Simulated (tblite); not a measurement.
# C$_{2}$H$_{7}$NSSi$_{2}$: geometry relaxation

C$_{2}$H$_{7}$NSSi$_{2}$, SMILES N#C[SiH2]SC[SiH3], computed with GFN2-xTB geometry optimisation, gas phase (tblite 0.8.0).

It belongs to a series of runs on one base structure; here: constitutional isomer.

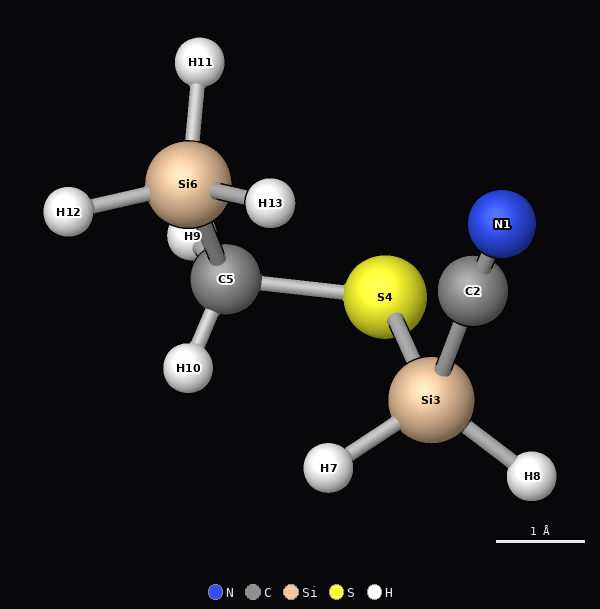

**Figure 1.** The input geometry (ball-and-stick view, seen at a tilt; atoms are numbered from 1 in the order of the input). Bond lengths as drawn: C–H 1.10 to 1.11 Å, C–N 1.16 Å, C–S 1.83 Å, C–Si 1.83 to 1.87 Å, H–Si 1.46 to 1.47 Å and S–Si 2.18 Å.

**Summary**

```json
{"quantity": "outcome", "value": "converged"}
{"quantity": "total energy", "value": "−474.5592 eV"}
{"quantity": "hardware", "value": "1 CPU thread, shared host"}
{"quantity": "wall time", "value": "1.9 s"}
{"quantity": "peak memory", "value": "0.18 GiB"}
```

**Input file**
```
{"job": {"kind": "relax", "xc": "GFN2-xTB", "basis": "xTB"}, "charge": 0, "multiplicity": 1}
N      2.687800     1.904800    -0.280200
C      2.290400     0.821500    -0.123800
Si     1.734900    -0.898700     0.143300
S      0.113000    -1.163500    -1.283700
C     -1.408700    -0.798900    -0.326300
Si    -1.442500     1.017300     0.134500
H      1.208800    -1.096200     1.499700
H      2.826000    -1.833100    -0.159000
H     -2.303700    -1.007800    -0.937700
H     -1.363800    -1.414400     0.596500
H     -1.982000     1.755300    -1.003400
H     -2.276000     1.181100     1.331100
H     -0.088600     1.533100     0.391300
```

The first line tells a small driver script what to run in tblite; the rest is the geometry in Å.

Launch command:
```bash
OMP_NUM_THREADS=1 python <driver script> task.json out
```

**The program's output**
```
step      E/eV     max force
  0    -474.32521    3.059
  1    -474.18618    8.716
  2    -474.42055    0.642
  3    -474.44060    0.526
  4    -474.48560    0.323
  5    -474.49066    0.229
  6    -474.49791    0.161
  7    -474.50023    0.152
  8    -474.50661    0.161
  9    -474.50988    0.142
 10    -474.51274    0.118
 11    -474.51477    0.119
 12    -474.51634    0.096
 13    -474.51729    0.095
 14    -474.51807    0.085
 15    -474.51893    0.080
 16    -474.51994    0.093
 17    -474.52089    0.079
 18    -474.52182    0.089
 19    -474.52300    0.157
 20    -474.52479    0.204
 21    -474.52710    0.189
 22    -474.52910    0.120
 23    -474.53017    0.064
 24    -474.53074    0.092
 25    -474.53131    0.108
 26    -474.53205    0.093
 27    -474.53288    0.086
 28    -474.53369    0.078
 29    -474.53452    0.095
 30    -474.53554    0.138
 31    -474.53691    0.154
 32    -474.53850    0.126
 33    -474.53987    0.085
 34    -474.54073    0.069
 35    -474.54128    0.077
 36    -474.54192    0.100
 37    -474.54274    0.112
 38    -474.54351    0.088
 39    -474.54394    0.046
 40    -474.54414    0.045
 41    -474.54433    0.043
 42    -474.54467    0.062
 43    -474.54515    0.080
 44    -474.54561    0.065
 45    -474.54589    0.044
 46    -474.54606    0.041
 47    -474.54628    0.054
 48    -474.54665    0.083
 49    -474.54715    0.092
 50    -474.54768    0.070
 51    -474.54807    0.049
 52    -474.54839    0.069
 53    -474.54872    0.042
 54    -474.54910    0.055
 55    -474.54936    0.029
 56    -474.54945    0.022
 57    -474.54952    0.026
 58    -474.54971    0.041
 59    -474.54998    0.061
 60    -474.55035    0.064
 61    -474.55066    0.039
 62    -474.55087    0.038
 63    -474.55110    0.046
 64    -474.55154    0.072
 65    -474.55231    0.089
 66    -474.55328    0.103
 67    -474.55405    0.070
 68    -474.55440    0.035
 69    -474.55454    0.038
 70    -474.55476    0.042
 71    -474.55519    0.096
 72    -474.55607    0.098
 73    -474.55704    0.148
 74    -474.55747    0.074
 75    -474.55793    0.042
 76    -474.55809    0.034
 77    -474.55827    0.059
 78    -474.55850    0.073
 79    -474.55872    0.086
 80    -474.55888    0.039
 81    -474.55898    0.022
 82    -474.55903    0.023
 83    -474.55905    0.027
 84    -474.55909    0.025
 85    -474.55913    0.016
 86    -474.55916    0.013
 87    -474.55918    0.006
```

**Trajectory as extended XYZ (Å, eV, eV/Å), 8 of the 88 frames kept, from step=0 to step=87**
```
13
Properties=species:S:1:pos:R:3:forces:R:3 step=0 energy=-474.32521
N     2.6878    1.9048   -0.2802   -0.7460  -1.9840   0.2190
C     2.2904    0.8215   -0.1238    1.2260   2.7950  -0.2050
Si    1.7349   -0.8987    0.1433   -0.5660  -1.0980  -0.0350
S     0.1130   -1.1635   -1.2837    0.0810  -0.2980  -0.0340
C    -1.4087   -0.7989   -0.3263    0.0430  -0.3440   0.5960
Si   -1.4425    1.0173    0.1345   -0.0530   1.1290   0.1700
H     1.2088   -1.0962    1.4997    0.0430   0.1350  -0.1550
H     2.8260   -1.8331   -0.1590   -0.2300   0.1890  -0.0810
H    -2.3037   -1.0078   -0.9377    0.7060  -0.4020   0.2710
H    -1.3638   -1.4144    0.5965   -0.3020   0.0440  -0.7500
H    -1.9820    1.7553   -1.0034   -0.0560   0.0070  -0.0230
H    -2.2760    1.1811    1.3311    0.0240  -0.0550  -0.0630
H    -0.0886    1.5331    0.3913   -0.1690  -0.1190   0.0900
13
Properties=species:S:1:pos:R:3:forces:R:3 step=12 energy=-474.51634
N     2.7118    1.8926   -0.2764    0.0360  -0.0200   0.0310
C     2.3454    0.8232   -0.0883   -0.0020  -0.0340  -0.0220
Si    1.7099   -0.9250    0.1226    0.0760   0.0540   0.0210
S     0.1193   -1.2571   -1.2622   -0.0510   0.0020  -0.0030
C    -1.3643   -0.7832   -0.2913    0.0260   0.0160  -0.0240
Si   -1.4653    1.0799    0.1334   -0.0090  -0.0170  -0.0050
H     1.1847   -1.0464    1.4773    0.0280   0.0040   0.0050
H     2.7801   -1.8342   -0.2448    0.0090  -0.0190  -0.0150
H    -2.1880   -1.0746   -0.9407   -0.0320  -0.0270   0.0790
H    -1.3861   -1.4204    0.5933   -0.0190   0.0310  -0.0590
H    -2.0191    1.7903   -1.0115   -0.0170   0.0050  -0.0410
H    -2.3093    1.1977    1.3204   -0.0810  -0.0270   0.0090
H    -0.1236    1.5578    0.4506    0.0360   0.0330   0.0230
13
Properties=species:S:1:pos:R:3:forces:R:3 step=25 energy=-474.53131
N     2.8163    1.8661   -0.2212    0.0130  -0.0030  -0.0130
C     2.4125    0.8006   -0.1026   -0.0080   0.0200  -0.0010
Si    1.7344   -0.9306    0.0892   -0.0120  -0.0090  -0.0060
S     0.0988   -1.2619   -1.2523    0.1000   0.0330  -0.0220
C    -1.3649   -0.7684   -0.2733   -0.0120  -0.0060   0.0150
Si   -1.5063    1.0938    0.1241   -0.0230   0.0430   0.0120
H     1.2636   -1.0198    1.4671   -0.0120  -0.0330  -0.0120
H     2.7756   -1.8639   -0.3050   -0.0100  -0.0040  -0.0130
H    -2.2051   -1.0883   -0.8864   -0.0190  -0.0240   0.0090
H    -1.3650   -1.3786    0.6275   -0.0040  -0.0270   0.0340
H    -2.0277    1.7941   -1.0456    0.0310  -0.0140  -0.0090
H    -2.4442    1.1494    1.2472   -0.0090   0.0430   0.0010
H    -0.1923    1.6080    0.5136   -0.0350  -0.0190   0.0040
13
Properties=species:S:1:pos:R:3:forces:R:3 step=37 energy=-474.54274
N     2.9273    1.8394   -0.2084   -0.0380  -0.0630   0.0100
C     2.4839    0.7886   -0.0945    0.0050   0.0370   0.0020
Si    1.7573   -0.9279    0.0622    0.0430   0.0320   0.0220
S     0.0931   -1.1600   -1.2556   -0.0130  -0.0290  -0.1070
C    -1.3695   -0.7659   -0.2266   -0.0070   0.0080   0.0240
Si   -1.5785    1.0996    0.1232    0.0020   0.0440   0.0230
H     1.3120   -1.0785    1.4401   -0.0260   0.0040   0.0330
H     2.7603   -1.8797   -0.3839    0.0070   0.0040  -0.0230
H    -2.2057   -1.1475   -0.8104   -0.0020   0.0070   0.0200
H    -1.3020   -1.3646    0.6795    0.0070   0.0050   0.0270
H    -1.9769    1.7631   -1.1143    0.0040  -0.0190   0.0050
H    -2.6054    1.2098    1.1637    0.0170  -0.0130  -0.0490
H    -0.3002    1.6242    0.6073    0.0010  -0.0180   0.0120
13
Properties=species:S:1:pos:R:3:forces:R:3 step=50 energy=-474.54768
N     2.9545    1.8212   -0.1793   -0.0160   0.0380   0.0060
C     2.4885    0.7792   -0.0845    0.0220   0.0180  -0.0050
Si    1.7537   -0.9327    0.0326    0.0110  -0.0250   0.0030
S     0.0767   -1.1308   -1.2738   -0.0410  -0.0120  -0.0560
C    -1.3528   -0.7562   -0.1896    0.0040  -0.0290  -0.0080
Si   -1.5935    1.1105    0.1177    0.0150  -0.0180   0.0000
H     1.3051   -1.1074    1.4069   -0.0050  -0.0120   0.0360
H     2.7509   -1.8724   -0.4489    0.0160  -0.0100  -0.0070
H    -2.2057   -1.1718   -0.7228    0.0010  -0.0160   0.0060
H    -1.2236   -1.3288    0.7264   -0.0230   0.0050   0.0200
H    -1.9092    1.7399   -1.1583    0.0090   0.0240  -0.0180
H    -2.6989    1.2201    1.0696   -0.0070   0.0130   0.0080
H    -0.3501    1.6295    0.6862    0.0160   0.0240   0.0140
13
Properties=species:S:1:pos:R:3:forces:R:3 step=62 energy=-474.55087
N     2.8731    1.8480   -0.1490   -0.0050   0.0090   0.0020
C     2.4497    0.7858   -0.0796   -0.0070  -0.0040  -0.0100
Si    1.7509   -0.9455    0.0102   -0.0180   0.0030   0.0040
S     0.0595   -1.1538   -1.2826    0.0100  -0.0220   0.0060
C    -1.3479   -0.7634   -0.1740    0.0110   0.0100  -0.0050
Si   -1.5649    1.1127    0.1057   -0.0140   0.0030   0.0180
H     1.2984   -1.1343    1.3833    0.0190  -0.0190   0.0170
H     2.7624   -1.8687   -0.4749   -0.0050   0.0100  -0.0140
H    -2.2139   -1.1899   -0.6766    0.0070   0.0180  -0.0220
H    -1.2021   -1.3185    0.7510   -0.0010   0.0180   0.0060
H    -1.8323    1.7526   -1.1777    0.0200  -0.0210  -0.0010
H    -2.6949    1.2464    1.0239   -0.0340   0.0090   0.0140
H    -0.3424    1.6292    0.7226    0.0160  -0.0130  -0.0170
13
Properties=species:S:1:pos:R:3:forces:R:3 step=75 energy=-474.55793
N     2.6680    1.9014   -0.0935    0.0080   0.0150   0.0030
C     2.3292    0.8080   -0.0512    0.0080  -0.0370  -0.0180
Si    1.7613   -0.9736   -0.0118    0.0030  -0.0150   0.0260
S     0.0286   -1.2416   -1.2321    0.0070  -0.0160   0.0040
C    -1.3545   -0.7590   -0.1320   -0.0010   0.0040   0.0090
Si   -1.5142    1.1295    0.0895   -0.0220   0.0140  -0.0210
H     1.4324   -1.2647    1.3800   -0.0100  -0.0020  -0.0130
H     2.7805   -1.8123   -0.6184    0.0090   0.0390  -0.0030
H    -2.2329   -1.1759   -0.6207   -0.0140   0.0160   0.0080
H    -1.2254   -1.2784    0.8155    0.0130  -0.0330  -0.0030
H    -1.6254    1.7314   -1.2349    0.0130   0.0070   0.0140
H    -2.7247    1.3395    0.8845    0.0040   0.0050   0.0040
H    -0.3274    1.5963    0.8074   -0.0160   0.0030  -0.0110
13
Properties=species:S:1:pos:R:3:forces:R:3 step=87 energy=-474.55918
N     2.6541    1.8987   -0.0837   -0.0010  -0.0060   0.0000
C     2.3178    0.8041   -0.0476    0.0020   0.0060   0.0010
Si    1.7624   -0.9811   -0.0161    0.0040   0.0030  -0.0020
S     0.0199   -1.2598   -1.2201   -0.0030  -0.0020   0.0000
C    -1.3556   -0.7592   -0.1169    0.0000   0.0000  -0.0010
Si   -1.5140    1.1330    0.0843    0.0020   0.0020  -0.0020
H     1.4504   -1.2950    1.3740   -0.0010  -0.0020  -0.0050
H     2.7925   -1.7805   -0.6553    0.0010   0.0000   0.0040
H    -2.2403   -1.1738   -0.5966    0.0020   0.0010   0.0020
H    -1.2217   -1.2765    0.8318   -0.0030   0.0030   0.0000
H    -1.5794    1.7305   -1.2448   -0.0020  -0.0040   0.0040
H    -2.7441    1.3545    0.8453    0.0030   0.0010  -0.0020
H    -0.3463    1.6057    0.8281   -0.0040  -0.0030   0.0000
```

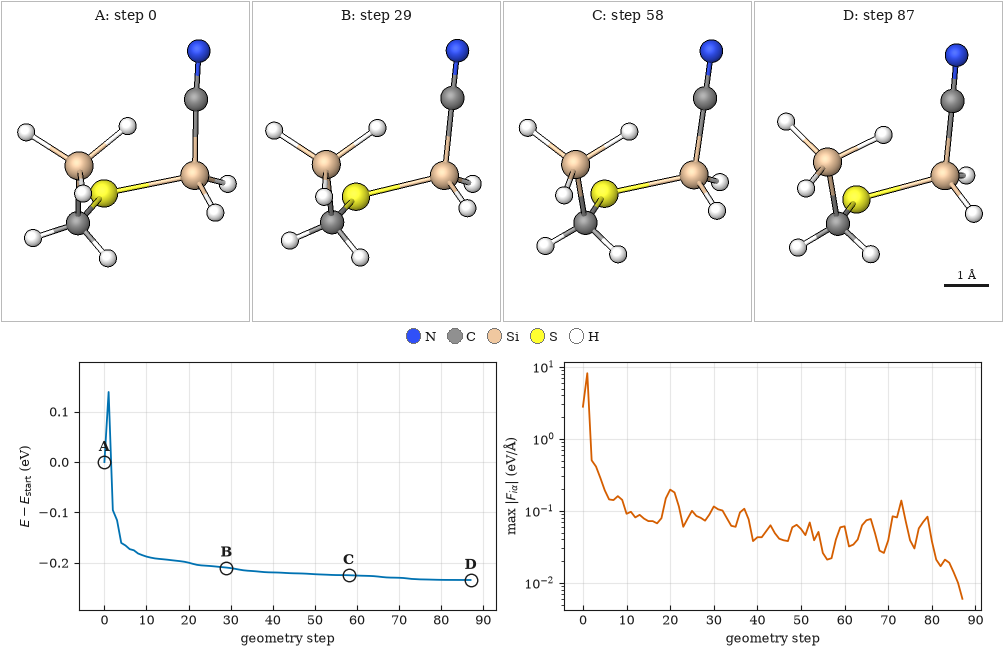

**Figure 2.** Frames of the relaxation (ball-and-stick view, seen at a tilt) above the curves, on which the letters mark them (steps are counted from 0).

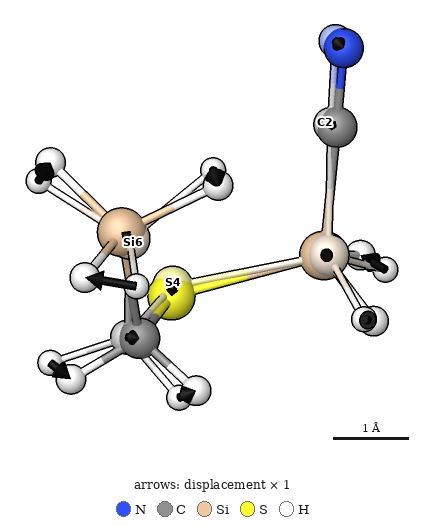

**Figure 3.** Start (faint) and end (solid) with the displacements as black arrows, at true length (ball-and-stick view, seen at a tilt). The two geometries are laid on each other by the best rigid fit. Over 87 geometry steps the energy falls by 0.234 eV. Largest force component: 2.8 eV/Å at the start, 0.006 eV/Å at the end. The largest move after the best rigid fit is that of H12, 0.71 Å. Largest moves by element: H 0.71 Å, N 0.21 Å, C 0.21 Å, Si 0.18 Å, S 0.14 Å. Among the contacts that change: C2–Si3 1.827 → 1.870 Å, Si3–S4 2.176 → 2.136 Å, C5–Si6 1.874 → 1.909 Å, C5–H10 1.110 → 1.089 Å. Among the angles that change: C2–Si3–S4 104.2° → 110.9°, S4–C5–H9 110.2° → 103.9°, H9–C5–H10 112.8° → 107.6°. (Atoms are counted from 1 in the order of the input.)

Hardware: one thread of Intel Xeon at 2.5 GHz. The machine was shared with other jobs.
